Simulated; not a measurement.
# Tc(0001) / 5.0 Å vacuum / Tc(0001): how fine must the k-mesh be?

A convergence test of the meshes for Tc(0001) / 5.0 Å vacuum / Tc(0001).

Method: plane-wave DFT, PBE, PAW files; density and current solved under bias between two reservoirs (Landauer), atoms on ideal sites.

## (1) The structure

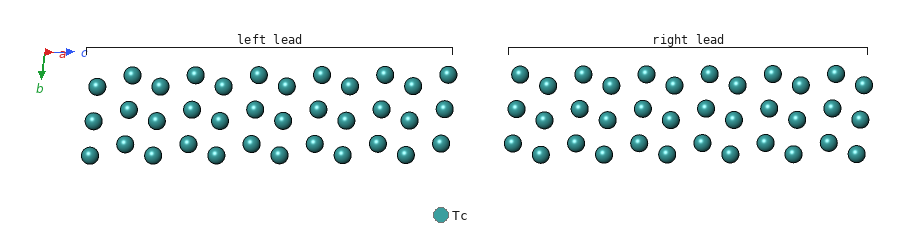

Start, viewed from the side, with the c axis across the page; technetium teal. 1×3×1 cells are drawn.

The cell holds 24 atoms: 24 Tc. Its edges and angles: a = 2.740 Å, b = 2.740 Å, c = 67.378 Å, α = 90.0°, β = 90.0°, γ = 120.0°. It derives from Tc. Regions: left lead, 12 atoms (12 Tc); right lead, 12 atoms (12 Tc). Vacuum lies along c.

## (2) Transmission mesh of span 12 Å

This rung takes 5×5 points for the density and 6×6 for the transmission; the ladder names a rung by the width, 12 Å, that the transmission's count times the spacing of lattice rows has to reach. The coarsest rung comes first, to see how wrong a quick look can be.

The input, input.yaml:

```yaml
crystal:
  lattice:
    - [2.74, 0.0, 0.0]
    - [-1.37, 2.3729096064, 0.0]
    - [0.0, 0.0, 67.378]
  atoms:
    - { symbol: Tc, position: [0.3333333333, 0.6666666667, 0.1038914779] }
    - { symbol: Tc, position: [0.6666666667, 0.3333333333, 0.1365282436] }
    - { symbol: Tc, position: [0.3333333333, 0.6666666667, 0.1691650094] }
    - { symbol: Tc, position: [0.6666666667, 0.3333333333, 0.2018017751] }
    - { symbol: Tc, position: [0.3333333333, 0.6666666667, 0.2344385408] }
    - { symbol: Tc, position: [0.6666666667, 0.3333333333, 0.2670753065] }
    - { symbol: Tc, position: [0.3333333333, 0.6666666667, 0.2997120722] }
    - { symbol: Tc, position: [0.6666666667, 0.3333333333, 0.3323488379] }
    - { symbol: Tc, position: [0.3333333333, 0.6666666667, 0.3649856036] }
    - { symbol: Tc, position: [0.6666666667, 0.3333333333, 0.3976223693] }
    - { symbol: Tc, position: [0.3333333333, 0.6666666667, 0.430259135] }
    - { symbol: Tc, position: [0.6666666667, 0.3333333333, 0.4628959007] }
    - { symbol: Tc, position: [0.6666666667, 0.3333333333, 0.5371040993] }
    - { symbol: Tc, position: [0.3333333333, 0.6666666667, 0.569740865] }
    - { symbol: Tc, position: [0.6666666667, 0.3333333333, 0.6023776307] }
    - { symbol: Tc, position: [0.3333333333, 0.6666666667, 0.6350143964] }
    - { symbol: Tc, position: [0.6666666667, 0.3333333333, 0.6676511621] }
    - { symbol: Tc, position: [0.3333333333, 0.6666666667, 0.7002879278] }
    - { symbol: Tc, position: [0.6666666667, 0.3333333333, 0.7329246935] }
    - { symbol: Tc, position: [0.3333333333, 0.6666666667, 0.7655614592] }
    - { symbol: Tc, position: [0.6666666667, 0.3333333333, 0.7981982249] }
    - { symbol: Tc, position: [0.3333333333, 0.6666666667, 0.8308349906] }
    - { symbol: Tc, position: [0.6666666667, 0.3333333333, 0.8634717564] }
    - { symbol: Tc, position: [0.3333333333, 0.6666666667, 0.8961085221] }
kpoints:
  mp_grid: { grid: [5, 5, 1] }
hamiltonian:
  xc: pbe
scf:
  occupations: { method: fermi_dirac, width: 0.1 }
  max_iter: 80
output:
  current_voltage:
    leads: [[5, 7], [17, 19]]
    bias: [0.5]
    kmesh: [6, 6]
    de: 0.036
    electrode_ends: [11, 12]
  write_potential: true
  write_density: true
  volumetric_format: npy
```

The run is started by

```bash
$ dft run input.yaml --threads 4 --pin off --max-ram 15360MiB --backend cpu --events-out ev --progress --plain --runs-dir out
```

Numbers of over 12 decimals in the logs are rounded to 6 here.

The program printed:

```text
Engine: dft, aarch64-unknown-linux-gnu
Pseudopotentials: kind: paw
Pseudopotential: Tc, paw, valence charge 15, recommended cutoff 500 eV (normal), Tc.paw
Functional definition: PBE
  parameter kappa = 0.804
  parameter beta = 0.066725
  exchange = pbe_x(kappa = kappa, mu = beta*pi^2/3)
  correlation = pbe_c(beta = beta)
Crystal: 24 atoms, lattice volume = 438.076 Å³
Basis set: ecut = 500 eV, 10793 PW (Γ)
Bands: 216, of which v1, the nominal top of the filled ones, is band 180 counted from 1 (179 counted from 0)
Symmetry: 12 space group operations
Space group: P-6m2 (ITA 187), of the structure as read, at distance tolerance 7.6e-5 Å
k-points: 5 of 25 (time reversal used)
Non-local potential: Tc, projectors of the file, l = 0: 3, l = 1: 3, l = 2: 2, l = 3: 2
PAW form: soft (Blöchl's): semilocal exchange-correlation on the pseudo side does not see the compensation charge
PAW one-centre angular grid: Tc, 590 points (default); XC on 64 Gauss nodes
Initial density: superposition of atomic densities (neutral atoms: chi_scale 0, normalization atom)
Initial wavefunctions: pseudopotential atomic-orbital guess
Functional: x = pbe(κ = 0.804, μ = 0.219515), c = pbe(β = 0.066725)
SCF iter   1: F=—  HF=-129558.509384 eV  |F-HF|=—  |Δ(HF+E_count)|=         —  Δρ=6.11e-2  dr2=4.46e2  ethr=3.10e-3  ⟨swp⟩=6.4  Hψ=3958  notcnv=0
preconditioner: auto → LDOS  [metal: Δε(μ)=0.001 eV  Ē_g=4.624 eV  σ=0.100 eV  W_gap=0.00  n_scr=56 (ndim 8)  ℏωp=23.0 eV  f_vac=0.180  D(μ)=25.32/eV (n_scr^D=302)  β→1.0]
SCF iter   2: F=—  HF=-129550.973758 eV  |F-HF|=—  |Δ(HF+E_count)|=    7.54e0  Δρ=2.97e-2  dr2=6.16e1  ethr=3.10e-3  ⟨swp⟩=3.4  Hψ=2577  notcnv=0  defer=1
SCF iter   3: F=—  HF=-129549.981360 eV  |F-HF|=—  |Δ(HF+E_count)|=   9.92e-1  Δρ=7.90e-3  dr2=5.30e-1  ethr=3.10e-3  ⟨swp⟩=3.0  Hψ=1915  notcnv=0
SCF iter   4: F=—  HF=-129549.889562 eV  |F-HF|=—  |Δ(HF+E_count)|=   9.18e-2  Δρ=2.88e-3  dr2=9.59e-2  ethr=1.47e-4  ⟨swp⟩=3.0  Hψ=2316  notcnv=0
SCF iter   5: F=—  HF=-129549.883259 eV  |F-HF|=—  |Δ(HF+E_count)|=   6.30e-3  Δρ=8.23e-4  dr2=8.32e-3  ethr=2.66e-5  ⟨swp⟩=2.0  Hψ=1381  notcnv=0
SCF iter   6: F=—  HF=-129549.883508 eV  |F-HF|=—  |Δ(HF+E_count)|=   2.49e-4  Δρ=1.92e-4  dr2=8.52e-4  ethr=2.31e-6  ⟨swp⟩=2.0  Hψ=1541  notcnv=0
SCF iter   7: F=—  HF=-129549.883511 eV  |F-HF|=—  |Δ(HF+E_count)|=   3.04e-6  Δρ=4.71e-5  dr2=5.76e-5  ethr=2.37e-7  ⟨swp⟩=2.0  Hψ=1585  notcnv=0
SCF iter   8: F=—  HF=-129549.883137 eV  |F-HF|=—  |Δ(HF+E_count)|=   3.74e-4  Δρ=1.06e-5  dr2=8.69e-7  ethr=1.60e-8  ⟨swp⟩=2.0  Hψ=1454  notcnv=0
SCF iter   9: F=-129549.883137 eV  HF=-129549.883137 eV  |F-HF|=2.69e-8  |Δ(HF+E_count)|=   6.70e-8  Δρ=2.82e-6  dr2=5.32e-8  ethr=2.78e-11  ⟨swp⟩=6.8  Hψ=3952  notcnv=0
SCF 1 converged in 9 iterations: F = -129549.883137 eV  dr2 = 5.32e-8
  greatest PAW one-centre occupation: 0.990 electrons in one spin orbital (limit 2), on the Tc atom at site 14 (counted from 0), in its partial waves of l = 0
bias +0 V, iteration  1: dr2 1.76e-1 eV, mean Fermi level 16.6141 eV
bias +0 V, iteration  2: dr2 1.51e-3 eV, mean Fermi level 16.6164 eV
bias +0 V, iteration  3: dr2 7.19e-5 eV, mean Fermi level 16.6167 eV
bias +0 V, iteration  4: dr2 5.31e-6 eV, mean Fermi level 16.6167 eV
bias +0 V, iteration  5: dr2 2.29e-7 eV, mean Fermi level 16.6168 eV
bias +0 V, iteration  6: dr2 1.60e-8 eV, mean Fermi level 16.6168 eV
bias +0.5 V, iteration  1: dr2 9.98e2 eV, mean Fermi level 16.6295 eV
bias +0.5 V, iteration  2: dr2 3.45e1 eV, mean Fermi level 16.6209 eV
bias +0.5 V, iteration  3: dr2 4.38e-1 eV, mean Fermi level 16.6174 eV
bias +0.5 V, iteration  4: dr2 5.78e-3 eV, mean Fermi level 16.6181 eV
bias +0.5 V, iteration  5: dr2 1.83e-4 eV, mean Fermi level 16.6184 eV
bias +0.5 V, iteration  6: dr2 2.84e-5 eV, mean Fermi level 16.6184 eV
bias +0.5 V, iteration  7: dr2 7.68e-7 eV, mean Fermi level 16.6184 eV
bias +0.5 V, iteration  8: dr2 5.49e-8 eV, mean Fermi level 16.6184 eV
transmission: 31 of 308 steps passed
transmission: 62 of 308 steps passed
[...]
transmission: 308 of 308 steps passed
WARN: The output density's exchange-correlation potential varies sharply where the density is thin. Do not read a vacuum level from v_tot or v_xc, or from such a field of the output density. On a cell that repeats whose density bears no net charge and no dipole along the vacuum's axis use v_es (v_loc + v_h of the components); under efield.dipole_correction with no amplitude use v_es + v_field, which holds any externa [...]
SCF converged after 9 iterations
Free energy (F): -129549.883137 eV
Harris-Foulkes:  -129549.883137 eV  (|F-HF|=2.69e-8)
Internal energy: -129549.009019 eV  (E = F + TS)
E sigma→0 (E₀):  -129549.446078 eV
Entropy (-TS):   -0.874119 eV (-36.422 meV/atom)
Fermi energy:    16.609419 eV
--- Per-component energies (eV) ---
  E_band       = -3232.179249
  E_kinetic    = 14967.341919
  E_local      = -541100.024531  (includes V_loc(G=0)·N_el)
  E_nonlocal   = 6865.388224
  E_hartree    = 262998.245520
  E_xc         = -5744.354076
  E_vxc        = -7074.133563  (∫ρ·V_xc dr)
  E_paw        = -78678.295981  (= ΣΔE_a)
  E_vpaw       = -2887.258006  (= ΣTr[D̂ρ^β])
  E_aug_tail   = -0.000713  (compensation charges beyond the density's cutoff)
  E_ewald      = 211142.690619
  E_smearing   = -0.874119  (= −TS)
  E_closure    = 0.000000  (closes the sum)
  Σ components = -129549.883137   (vs F -129549.883137, Δ=0.00e0)
--- Band table (eV; the first three rows and the last of 5) ---
  k-point 0: bands = [... 176 lower, 15.6449, 15.6449, 15.6450, 15.6450, 15.7167, 15.7167, 15.7167, 15.7167, ... 32 higher]
  k-point 1: bands = [... 176 lower, 15.9128, 15.9487, 16.0359, 16.0360, 16.0733, 16.1133, 16.1916, 16.1917, ... 32 higher]
  k-point 2: bands = [... 176 lower, 17.5785, 17.5928, 17.6272, 17.6281, 17.8362, 17.8920, 18.0408, 18.0749, ... 32 higher]
  k-point 4: bands = [... 176 lower, 16.6599, 16.6644, 16.8451, 16.8494, 17.0309, 17.0348, 17.2967, 17.3012, ... 32 higher]
--- Current–voltage curve ---
  leads      : [5, 7] from 7.00 to 31.19 and [17, 19] from 36.19 to 60.38 Å, reservoirs outside 22.39 and 44.99
  electrodes : end at 31.19 and 36.19 Å
  density    : 355 bands, filled at a thermal energy of 1.000e-1 eV; current at 300 K
  bias (V)   current (A)   every other point   every other energy   edges, levels   drop (V)   electrons moved   misfit (meV)   iterations
        +0      0.0000e0            0.0000e0             0.0000e0        0.0000e0     +0.000            0.00e0           32.2   6
      +0.5     2.7426e-6           5.4530e-6            2.7450e-6       1.7393e-8     +0.460           6.41e-3           32.5   8
  At 0 V the conductance is 1.1065e-5 S, 1.7019e14 S/m².
```

Wall time 4 min (4 threads of Arm Neoverse V1, shared host); peak memory 3.9 GiB; 15 min of CPU time.

The run finished; it serves as a test, and its numbers are not taken as the result.

## (3) Transmission mesh of span 25 Å

This rung takes 8×8 points for the density and 12×12 for the transmission; the ladder names a rung by the width, 25 Å, that the transmission's count times the spacing of lattice rows has to reach.

input.yaml, as its differences from that of step 2:

```diff
@@ -31,3 +31,3 @@
 kpoints:
-  mp_grid: { grid: [5, 5, 1] }
+  mp_grid: { grid: [8, 8, 1] }
 hamiltonian:
@@ -41,3 +41,3 @@
     bias: [0.5]
-    kmesh: [6, 6]
+    kmesh: [12, 12]
     de: 0.036
```

The program printed:

```text
[...]
Crystal: 24 atoms, lattice volume = 438.076 Å³
Basis set: ecut = 500 eV, 10793 PW (Γ)
Bands: 216, of which v1, the nominal top of the filled ones, is band 180 counted from 1 (179 counted from 0)
Symmetry: 12 space group operations
[...]
k-points: 10 of 64 (time reversal used)
[...]
SCF iter   1: F=—  HF=-129558.336830 eV  |F-HF|=—  |Δ(HF+E_count)|=         —  Δρ=5.92e-2  dr2=3.61e2  ethr=3.10e-3  ⟨swp⟩=6.8  Hψ=8219  notcnv=0
[...]
SCF iter  10: F=-129549.482539 eV  HF=-129549.482539 eV  |F-HF|=8.27e-9  |Δ(HF+E_count)|=   3.95e-8  Δρ=1.28e-6  dr2=1.31e-8  ethr=2.78e-11  ⟨swp⟩=7.2  Hψ=6610  notcnv=0
SCF 1 converged in 10 iterations: F = -129549.482539 eV  dr2 = 1.31e-8
[...]
bias +0 V, iteration  1: dr2 2.40e-1 eV, mean Fermi level 16.6079 eV
bias +0 V, iteration  2: dr2 2.14e-3 eV, mean Fermi level 16.6095 eV
bias +0 V, iteration  3: dr2 7.47e-5 eV, mean Fermi level 16.6098 eV
bias +0 V, iteration  4: dr2 3.33e-6 eV, mean Fermi level 16.6098 eV
bias +0 V, iteration  5: dr2 1.21e-7 eV, mean Fermi level 16.6098 eV
bias +0 V, iteration  6: dr2 1.22e-8 eV, mean Fermi level 16.6099 eV
bias +0.5 V, iteration  1: dr2 8.13e2 eV, mean Fermi level 16.6148 eV
bias +0.5 V, iteration  2: dr2 2.10e1 eV, mean Fermi level 16.6066 eV
bias +0.5 V, iteration  3: dr2 1.01e0 eV, mean Fermi level 16.6108 eV
bias +0.5 V, iteration  4: dr2 1.21e-2 eV, mean Fermi level 16.6122 eV
bias +0.5 V, iteration  5: dr2 4.42e-4 eV, mean Fermi level 16.6124 eV
bias +0.5 V, iteration  6: dr2 3.01e-5 eV, mean Fermi level 16.6124 eV
bias +0.5 V, iteration  7: dr2 1.00e-5 eV, mean Fermi level 16.6123 eV
bias +0.5 V, iteration  8: dr2 1.78e-7 eV, mean Fermi level 16.6124 eV
bias +0.5 V, iteration  9: dr2 5.34e-8 eV, mean Fermi level 16.6124 eV
transmission: 84 of 836 steps passed
transmission: 168 of 836 steps passed
[...]
transmission: 836 of 836 steps passed
[...]
SCF converged after 10 iterations
Free energy (F): -129549.482539 eV
[...]
Internal energy: -129548.690865 eV  (E = F + TS)
E sigma→0 (E₀):  -129549.086702 eV
Entropy (-TS):   -0.791674 eV (-32.986 meV/atom)
Fermi energy:    16.602616 eV
[...]
--- Band table (eV; the first three rows and the last of 10) ---
  k-point 0: bands = [... 176 lower, 15.6010, 15.6010, 15.6011, 15.6011, 15.7075, 15.7075, 15.7075, 15.7075, ... 32 higher]
  k-point 1: bands = [... 176 lower, 15.7500, 15.7501, 15.7854, 15.7894, 15.7929, 15.8855, 15.8856, 15.9100, ... 32 higher]
  k-point 2: bands = [... 176 lower, 16.0655, 16.0660, 16.1608, 16.1610, 16.3992, 16.3994, 16.6367, 16.6369, ... 32 higher]
  k-point 9: bands = [... 176 lower, 16.4609, 16.4622, 16.5608, 16.5623, 16.7357, 16.7379, 17.0590, 17.0624, ... 32 higher]
--- Current–voltage curve ---
[...]
electrodes : end at 31.19 and 36.19 Å
  density    : 350 bands, filled at a thermal energy of 1.000e-1 eV; current at 300 K
[...]
At 0 V the conductance is 8.7448e-6 S, 1.3450e14 S/m².
```

Wall time 8.6 min (4 threads); peak memory 4.6 GiB.

The run finished; it serves as a test, and its numbers are not taken as the result.

## (4) Transmission mesh of span 50 Å

This rung takes 8×8 points for the density and 22×22 for the transmission; the ladder names a rung by the width, 50 Å, that the transmission's count times the spacing of lattice rows has to reach.

input.yaml, as its differences from that of step 3:

```diff
@@ -41,3 +41,3 @@
     bias: [0.5]
-    kmesh: [12, 12]
+    kmesh: [22, 22]
     de: 0.036
```

The program printed:

```text
[...]
Crystal: 24 atoms, lattice volume = 438.076 Å³
Basis set: ecut = 500 eV, 10793 PW (Γ)
Bands: 216, of which v1, the nominal top of the filled ones, is band 180 counted from 1 (179 counted from 0)
Symmetry: 12 space group operations
[...]
k-points: 10 of 64 (time reversal used)
[...]
SCF iter   1: F=—  HF=-129558.336830 eV  |F-HF|=—  |Δ(HF+E_count)|=         —  Δρ=5.92e-2  dr2=3.61e2  ethr=3.10e-3  ⟨swp⟩=6.8  Hψ=8219  notcnv=0
[...]
SCF iter  10: F=-129549.482539 eV  HF=-129549.482539 eV  |F-HF|=8.27e-9  |Δ(HF+E_count)|=   3.95e-8  Δρ=1.28e-6  dr2=1.31e-8  ethr=2.78e-11  ⟨swp⟩=7.2  Hψ=6610  notcnv=0
SCF 1 converged in 10 iterations: F = -129549.482539 eV  dr2 = 1.31e-8
[...]
bias +0 V, iteration  1: dr2 2.40e-1 eV, mean Fermi level 16.6079 eV
bias +0 V, iteration  2: dr2 2.14e-3 eV, mean Fermi level 16.6095 eV
bias +0 V, iteration  3: dr2 7.47e-5 eV, mean Fermi level 16.6098 eV
bias +0 V, iteration  4: dr2 3.33e-6 eV, mean Fermi level 16.6098 eV
bias +0 V, iteration  5: dr2 1.21e-7 eV, mean Fermi level 16.6098 eV
bias +0 V, iteration  6: dr2 1.22e-8 eV, mean Fermi level 16.6099 eV
bias +0.5 V, iteration  1: dr2 8.13e2 eV, mean Fermi level 16.6148 eV
bias +0.5 V, iteration  2: dr2 2.10e1 eV, mean Fermi level 16.6066 eV
bias +0.5 V, iteration  3: dr2 1.01e0 eV, mean Fermi level 16.6108 eV
bias +0.5 V, iteration  4: dr2 1.21e-2 eV, mean Fermi level 16.6122 eV
bias +0.5 V, iteration  5: dr2 4.42e-4 eV, mean Fermi level 16.6124 eV
bias +0.5 V, iteration  6: dr2 3.01e-5 eV, mean Fermi level 16.6124 eV
bias +0.5 V, iteration  7: dr2 1.00e-5 eV, mean Fermi level 16.6123 eV
bias +0.5 V, iteration  8: dr2 1.78e-7 eV, mean Fermi level 16.6124 eV
bias +0.5 V, iteration  9: dr2 5.34e-8 eV, mean Fermi level 16.6124 eV
transmission: 236 of 2288 steps passed
transmission: 458 of 2288 steps passed
[...]
transmission: 2288 of 2288 steps passed
[...]
SCF converged after 10 iterations
Free energy (F): -129549.482539 eV
[...]
Internal energy: -129548.690865 eV  (E = F + TS)
E sigma→0 (E₀):  -129549.086702 eV
Entropy (-TS):   -0.791674 eV (-32.986 meV/atom)
Fermi energy:    16.602616 eV
[...]
--- Band table (eV; the first three rows and the last of 10) ---
  k-point 0: bands = [... 176 lower, 15.6010, 15.6010, 15.6011, 15.6011, 15.7075, 15.7075, 15.7075, 15.7075, ... 32 higher]
  k-point 1: bands = [... 176 lower, 15.7500, 15.7501, 15.7854, 15.7894, 15.7929, 15.8855, 15.8856, 15.9100, ... 32 higher]
  k-point 2: bands = [... 176 lower, 16.0655, 16.0660, 16.1608, 16.1610, 16.3992, 16.3994, 16.6367, 16.6369, ... 32 higher]
  k-point 9: bands = [... 176 lower, 16.4609, 16.4622, 16.5608, 16.5623, 16.7357, 16.7379, 17.0590, 17.0624, ... 32 higher]
--- Current–voltage curve ---
[...]
electrodes : end at 31.19 and 36.19 Å
  density    : 350 bands, filled at a thermal energy of 1.000e-1 eV; current at 300 K
[...]
At 0 V the conductance is 9.0461e-6 S, 1.3913e14 S/m².
```

It took 12 min on 4 threads; peak memory 4.6 GiB.

This step gave:

* free energy: -129549.4825 eV
* energy at zero smearing: -129549.0867 eV
* Fermi energy: 16.60 eV
* conductance at 0 V: 1.39e14 S/m²
* conductance at 0 V per cell: 0.1168 G₀
* current at 0.5 V: 2.95e-6 A
* voltage drop at 0.5 V: 0.4620 V
* cell area: 6.502 Å²
* I/V at the lowest positive bias, per cell: 0.07622 G₀

Cell area 6.502 Å². Current through one cell, I against bias:

```
bias (V)  current through one cell, I (μA)
   0.000                                 0
   0.500                              2.95
```

Curves for up to five of the biases; the window between the two Fermi levels is ±V/2. Transmission per spin, zone mean against energy, zero at the mean Fermi level; read off at these points:

```
energy (eV)    0 V   0.5 V
     -0.540      -  0.0721
     -0.468      -  0.0831
     -0.396      -  0.0893
     -0.360      -  0.0675
     -0.288  0.124  0.0789
     -0.216  0.123   0.107
     -0.180  0.130   0.104
     -0.144  0.105  0.0912
     -0.108  0.112  0.0824
     -0.072  0.129  0.0678
     -0.036  0.119  0.0567
      0.000  0.106  0.0639
      0.036  0.127  0.0554
      0.108  0.142  0.0490
      0.144  0.115  0.0760
      0.216  0.167  0.0941
      0.288  0.114  0.0895
      0.360      -  0.0947
      0.396      -   0.107
      0.468      -  0.0992
      0.540      -  0.0872
```

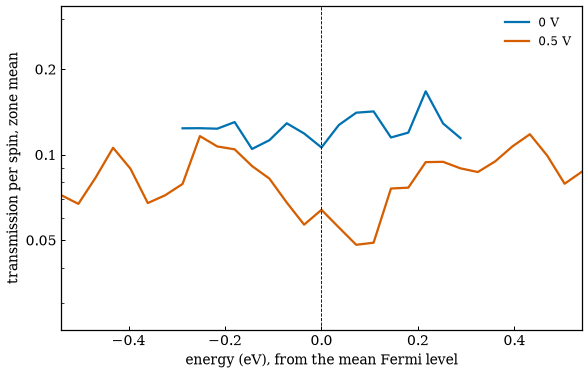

Transmission per spin, zone mean against energy.

Open channels of the leads at 0 V, zone mean against energy, zero at the Fermi level:

```
energy (eV)  channels left  channels right
     -0.288           1.64            1.64
     -0.252           1.57            1.57
     -0.216           1.56            1.56
     -0.180           1.53            1.53
     -0.144           1.50            1.50
     -0.108            1.5             1.5
     -0.072           1.54            1.54
     -0.036           1.48            1.48
      0.000           1.51            1.51
      0.036           1.52            1.52
      0.072           1.61            1.61
      0.108           1.45            1.45
      0.144           1.36            1.36
      0.180           1.34            1.34
      0.216           1.36            1.36
      0.252           1.36            1.36
      0.288           1.38            1.38
```

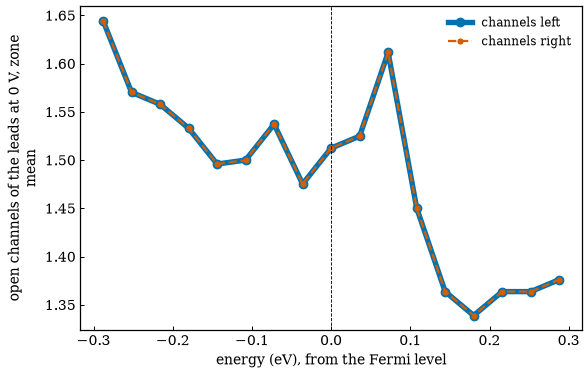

Open channels of the leads at 0 V, zone mean against energy.

The Hartree potential energy less that at 0 V, planar mean, 0.5 V by z:

```
z (Å)  Hartree potential energy less that at 0 V, planar mean, 0.5 V (eV)
    5                                                               0.237
   10                                                               0.253
   15                                                               0.249
   20                                                               0.241
   25                                                               0.225
   30                                                               0.205
   35                                                              -0.171
   40                                                              -0.220
   45                                                              -0.235
   50                                                              -0.240
   55                                                              -0.247
   60                                                              -0.247
   65                                                              -0.114
```

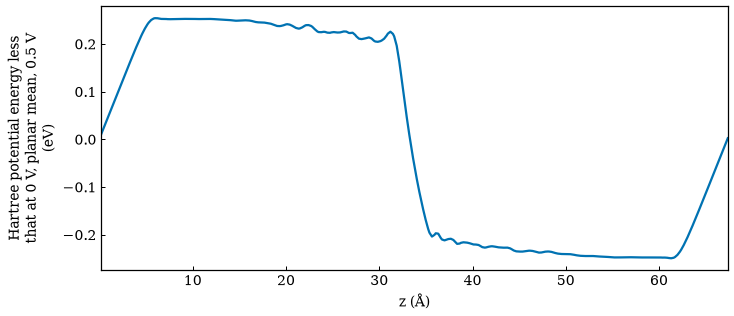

Hartree potential energy less that at 0 V, planar mean, 0.5 V against z.

The biased cycles converged, and the potential of a lead differs from one period to the next by at most 69 meV, more than the few hundredths of an eV wanted.

[end of part 1 of 2]

[Logs are printed without paths, hosts, clocks, repeated set-up lines and the standing remarks that a program may print on its own settings, such as how far it seeks lower states.]

[Hosts, paths, dates, database ids (printed as entryN), source tags and the programs' standing remarks are cut or masked in the printed files.]
